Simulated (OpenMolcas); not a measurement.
# A workflow on [BH3]− (SMILES [BH3-])

We compute a series of 9 runs (ROHF/3-21G, CASSCF(7,7)/3-21G, CASPT2(7,7)/3-21G, CASPT2[IPEA 0](7,7)/3-21G, SC-NEVPT2(7,7)/3-21G, PC-NEVPT2(7,7)/3-21G, MC-PDFT[tPBE](7,7)/3-21G, MRCI(7,7)/3-21G, and more) of [BH3]−. 

The calculation is run with OpenMolcas 26.06.

**1. The structure to begin with**

The species is [BH3]− (4 atoms), meant as a doublet with charge -1. SMILES: `[BH3-]`. The B1–H3 distance was set to 3.134 Å, away from the relaxed value. At this shape a bond of the SMILES string is far longer than usual.

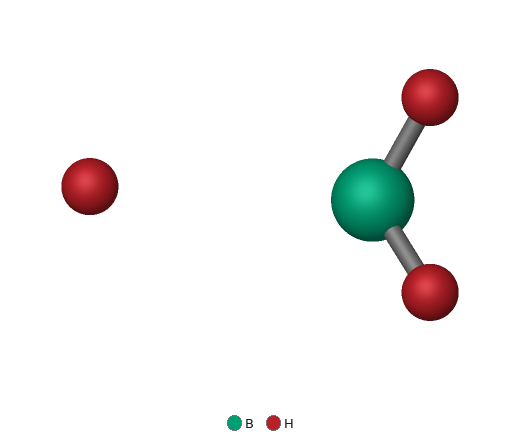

The structure, seen from a chosen angle (boron teal, hydrogen red).

**2. The energy at ROHF/3-21G (run 1)**

File step1.input:

```
* BH3 Hartree-Fock

&GATEWAY
 BASLIB
 $CurrDir
 COORD
 4
 angstrom
 B        0.794904       1.648253      -0.762072
 H        1.561554       2.138143       0.100218
 H       -0.279230      -1.161080       0.118390
 H       -0.143796       2.431443      -1.041352
 BASIS
 3-21G
 GROUP
 NoSym

&SEWARD

&SCF
 UHF
 CHARGE
 -1
 SPIN
 2
 PRORBITALS
 1 1

&RASSCF
 FILEORB
 $Project.UnaOrb
 SPIN
 2
 NACTEL
 1 0 0
 INACTIVE
 4
 RAS2
 1
 OUTORBITALS
 Canonical
 ORBLISTING
 Nothing
```

The basis set 3-21G is read from a file made from the Basis Set Exchange's data (not shown).

Run with:

```bash
$ export MOLCAS_MEM=1860
$ pymolcas step1.input > step1.log
```

Log (excerpt; [...] marks lines left out):

```text
--- Start Module: gateway ---
[...]
--- Stop Module: gateway /rc=_RC_ALL_IS_WELL_ ---
[...]
      Basis functions           15
[...]
--- Start Module: scf ---
[...]
       Convergence after  35 Iterations
[...]
::    Total SCF energy                                -26.0518741919
[...]
      Total spin, S                                     0.7693232175
[...]
--- Stop Module: scf /rc=_RC_ALL_IS_WELL_ ---
--- Start Module: rasscf ---
[...]
      Number of active orbitals                  1
[...]
      Spin quantum number                      0.5
[...]
      Active orbitals                            1
[...]
      Number of CSFs                             1
[...]
      Number of root(s) required                 1
[...]
      Convergence after 24 iterations
[...]
      printout of CI-coefficients larger than  0.05 for root  1
      energy=     -26.036216
      conf/sym  1     Coeff  Weight
             1  u   1.00000 1.00000
      Natural orbitals and occupation numbers for root  1
      sym 1:   1.000000
      ************************************************************************************************************************
      *                                                    Final results                                                     *
[...]
::    RASSCF root number  1 Total energy:    -26.03621553
[...]
      Total electronic charge=    9.000000
      Total            charge=   -1.000000
[...]
      Dipole Moment (debye):
      Origin of the operator (angstrom)=    0.7054    1.5379   -0.6570
                   X=  2.9152E+00               Y=  8.3160E+00               Z= -2.2100E+00           Total=  9.0851E+00
      Center of Charge (angstrom)
[...]
--- Stop Module: rasscf /rc=_RC_ALL_IS_WELL_ ---
[...]
```

Run time: 2.7 s. Hardware: 1 thread of Arm Neoverse V2, shared host; peak memory 0.37 GiB.

**3. The energy at CASSCF(7,7)/3-21G (run 2)**

File step2.input:

```
>>> EXPORT MOLCAS_PRINT=2
&GATEWAY
BasLib=$CurrDir
Coord
4
angstrom
B        0.794904       1.648253      -0.762072
H        1.561554       2.138143       0.100218
H       -0.279230      -1.161080       0.118390
H       -0.143796       2.431443      -1.041352
Basis=3-21G
Group=NoSym
&SEWARD
&RASSCF
FileOrb=$CurrDir/step1.RasOrb
Spin=2
Nactel=7 0 0
Inactive=1
Ras2=7
OrbListing=Nothing
```

The basis set 3-21G is read from a file made from the Basis Set Exchange's data (not shown).

Run with:

```bash
$ export MOLCAS_MEM=1860
$ pymolcas step2.input > step2.log
```

Log (excerpt; [...] marks lines left out):

```text
--- Start Module: gateway ---
[...]
--- Stop Module: gateway /rc=_RC_ALL_IS_WELL_ ---
--- Start Module: seward ---
[...]
      Basis functions           15
--- Stop Module: seward /rc=_RC_ALL_IS_WELL_ ---
--- Start Module: rasscf ---
[...]
      Number of active orbitals                  7
[...]
      Spin quantum number                      0.5
[...]
      Active orbitals                            7
[...]
      Number of CSFs                           784
[...]
      Number of root(s) required                 1
[...]
      Convergence after 12 iterations
[...]
      printout of CI-coefficients larger than  0.05 for root  1
      energy=     -26.106725
      conf/sym  1111111     Coeff  Weight
             1  222u000  -0.89380 0.79889
             8  22udu00   0.16068 0.02582
            17  2202u00  -0.10934 0.01196
            35  22uud00   0.09023 0.00814
            53  22u0200  -0.07153 0.00512
            80  220u200  -0.35078 0.12304
[...]
      Natural orbitals and occupation numbers for root  1
      sym 1:   1.980384   1.973258   1.680514   1.006645   0.315049   0.021600   0.022550
      ************************************************************************************************************************
      *                                                    Final results                                                     *
[...]
::    RASSCF root number  1 Total energy:    -26.10672505
[...]
      Total electronic charge=    9.000000
      Total            charge=   -1.000000
[...]
      Dipole Moment (debye):
      Origin of the operator (angstrom)=    0.7054    1.5379   -0.6570
                   X=  6.9526E-01               Y=  2.2047E+00               Z= -4.6890E-01           Total=  2.3588E+00
      Center of Charge (angstrom)
[...]
--- Stop Module: rasscf /rc=_RC_ALL_IS_WELL_ ---
[...]
```

Run time: 1.7 s. Hardware: 1 thread of Arm Neoverse V2, shared host; peak memory 0.37 GiB.

Runs 3 to 7 aren't shown in full; the table further down has their settings and results.

**4. A single-point energy at MRCI(7,7)/3-21G (run 8)**

File step8.input:

```
* BH3 MRCI
>>> EXPORT MOLCAS_PRINT=2
&GATEWAY
BasLib = $CurrDir
Coord
4
angstrom
B        0.794904       1.648253      -0.762072
H        1.561554       2.138143       0.100218
H       -0.279230      -1.161080       0.118390
H       -0.143796       2.431443      -1.041352
Basis = 3-21G
Group = NoSym
&SEWARD
&RASSCF
FileOrb = $CurrDir/step2.RasOrb
Spin = 2
Nactel = 7 0 0
Inactive = 1
Ras2 = 7
OrbListing = Nothing
&MOTRA
LumOrb
Frozen = 1
&GUGA
Electrons = 7
Spin = 2
Inactive = 0
Active = 7
CIAll = 1
&MRCI
SDCI
```

The basis set 3-21G is read from a file made from the Basis Set Exchange's data (not shown).

Run with:

```bash
$ export MOLCAS_MEM=1860
$ pymolcas step8.input > step8.log
```

Log (excerpt; [...] marks lines left out):

```text
--- Start Module: gateway ---
[...]
--- Stop Module: gateway /rc=_RC_ALL_IS_WELL_ ---
[...]
      Basis functions           15
[...]
      Number of active orbitals                  7
[...]
      Spin quantum number                      0.5
[...]
      Active orbitals                            7
[...]
      Number of CSFs                           784
[...]
      Number of root(s) required                 1
[...]
      Convergence after  7 iterations
[...]
      printout of CI-coefficients larger than  0.05 for root  1
      energy=     -26.106725
      conf/sym  1111111     Coeff  Weight
             1  222u000   0.89379 0.79886
             8  22udu00  -0.16066 0.02581
            17  2202u00   0.10936 0.01196
            35  22uud00  -0.09022 0.00814
            53  22u0200   0.07156 0.00512
            80  220u200   0.35082 0.12307
[...]
      Natural orbitals and occupation numbers for root  1
      sym 1:   1.980387   1.973262   1.680454   1.006645   0.315109   0.021598   0.022546
      ************************************************************************************************************************
      *                                                    Final results                                                     *
[...]
::    RASSCF root number  1 Total energy:    -26.10672505
[...]
      Dipole Moment (debye):
      Origin of the operator (angstrom)=    0.7054    1.5379   -0.6570
                   X=  6.9493E-01               Y=  2.2038E+00               Z= -4.6864E-01           Total=  2.3578E+00
      Center of Charge (angstrom)
[...]
      *** WARNING: Default frozen orbitals is overwritten by user input.
      *** Default values:   1
[...]
--- Start Module: guga ---
[...]
--- Stop Module: guga /rc=_RC_ALL_IS_WELL_ ---
--- Start Module: mrci ---
[...]
       (But an ACPF correction will be computed)
       USE THE DEFAULT ACPF G-VALUE GFAC=  0.28571428571428570
[...]
      Total electronic charge=    9.000000
      Total            charge=   -1.000000
[...]
     ACPF CORRECTION:     -0.00039966
[...]
  CI State   1     Total energy:    -26.13672851     QDav:     -0.00056252     QACPF:     -0.00039966
[...]
--- Stop Module: mrci /rc=_RC_ALL_IS_WELL_ ---
[...]
```

Run time: 5.1 s. Hardware: 1 thread of Arm Neoverse V2, shared host; peak memory 0.37 GiB.

**5. A single-point energy at MRACPF(7,7)/3-21G (run 9)**

File step9.inp:

```
* BH3 MR-ACPF
>>> EXPORT MOLCAS_PRINT=2
&GATEWAY
BASLIB
$CurrDir
COORD
4
angstrom
B        0.794904       1.648253      -0.762072
H        1.561554       2.138143       0.100218
H       -0.279230      -1.161080       0.118390
H       -0.143796       2.431443      -1.041352
BASIS
3-21G
GROUP
NoSym
&SEWARD
&RASSCF
FILEORB
$CurrDir/step2.RasOrb
SPIN
2
NACTEL
7 0 0
INACTIVE
1
RAS2
7
ORBLISTING
Nothing
&MOTRA
LUMORB
FROZEN
1
&GUGA
ELECTRONS
7
SPIN
2
INACTIVE
0
ACTIVE
7
CIALL
1
&MRCI
ACPF
```

The basis set 3-21G is read from a file made from the Basis Set Exchange's data (not shown).

Run with:

```bash
$ export MOLCAS_MEM=1860
$ pymolcas step9.inp > step9.log
```

Log (excerpt; [...] marks lines left out):

```text
--- Start Module: gateway ---
[...]
--- Stop Module: gateway /rc=_RC_ALL_IS_WELL_ ---
[...]
      Basis functions           15
[...]
      Number of active orbitals                  7
[...]
      Spin quantum number                      0.5
[...]
      Active orbitals                            7
[...]
      Number of CSFs                           784
[...]
      Number of root(s) required                 1
[...]
      Convergence after  7 iterations
[...]
      printout of CI-coefficients larger than  0.05 for root  1
      energy=     -26.106725
      conf/sym  1111111     Coeff  Weight
             1  222u000   0.89379 0.79886
             8  22udu00  -0.16066 0.02581
            17  2202u00   0.10936 0.01196
            35  22uud00  -0.09022 0.00814
            53  22u0200   0.07156 0.00512
            80  220u200   0.35082 0.12307
[...]
      Natural orbitals and occupation numbers for root  1
      sym 1:   1.980387   1.973262   1.680454   1.006645   0.315109   0.021598   0.022546
      ************************************************************************************************************************
      *                                                    Final results                                                     *
[...]
::    RASSCF root number  1 Total energy:    -26.10672505
[...]
      Dipole Moment (debye):
      Origin of the operator (angstrom)=    0.7054    1.5379   -0.6570
                   X=  6.9493E-01               Y=  2.2038E+00               Z= -4.6864E-01           Total=  2.3578E+00
      Center of Charge (angstrom)
[...]
      *** WARNING: Default frozen orbitals is overwritten by user input.
      *** Default values:   1
[...]
--- Start Module: guga ---
[...]
--- Stop Module: guga /rc=_RC_ALL_IS_WELL_ ---
--- Start Module: mrci ---
[...]
       USE THE DEFAULT ACPF G-VALUE GFAC=  0.28571428571428570
[...]
      Total electronic charge=    9.000000
      Total            charge=   -1.000000
[...]
  ACPF State   1     Total energy:    -26.13713441
[...]
--- Stop Module: mrci /rc=_RC_ALL_IS_WELL_ ---
[...]
```

Run time: 5.7 s. Hardware: 1 thread of Arm Neoverse V2, shared host; peak memory 0.37 GiB.

**6. All runs side by side**

| run | level | active rule | inactive | energy (Eh) | wall time |
| --- | --- | --- | --- | --- | --- |
| 1 | ROHF/3-21G | – | – | -26.036216 | 2.7 s |
| 2 | CASSCF(7,7)/3-21G | full valence | 1 | -26.106725 | 1.7 s |
| 3 | CASPT2(7,7)/3-21G | full valence | 1 | -26.130732 | 1.8 s |
| 4 | CASPT2[IPEA 0](7,7)/3-21G | full valence | 1 | -26.132048 | 1.8 s |
| 5 | SC-NEVPT2(7,7)/3-21G | full valence | 1 | -26.128603 | 1.9 s |
| 6 | PC-NEVPT2(7,7)/3-21G | full valence | 1 | -26.129124 | 1.9 s |
| 7 | MC-PDFT[tPBE](7,7)/3-21G | full valence | 1 | -26.231336 | 1.9 s |
| 8 | MRCI(7,7)/3-21G | full valence | 1 | -26.136729 | 5.1 s |
| 9 | MRACPF(7,7)/3-21G | full valence | 1 | -26.137134 | 5.7 s |

**7. Outcome**

| quantity | value |
| --- | --- |
| run 9, MRACPF(7,7)/3-21G: total energy | -26.13713 Eh |

What this shows: Below the ROHF energy at the same shape and in the same basis (3-21G): CASSCF(7,7) -70.5 mEh; CASPT2(7,7) -94.5 mEh; CASPT2[IPEA 0](7,7) -95.8 mEh; SC-NEVPT2(7,7) -92.4 mEh; PC-NEVPT2(7,7) -92.9 mEh; MRCI(7,7) -100.5 mEh. Active-space methods hold only the correlation inside their space unless a perturbation or CI step follows. All runs together took 24 s, the longest 5.7 s.
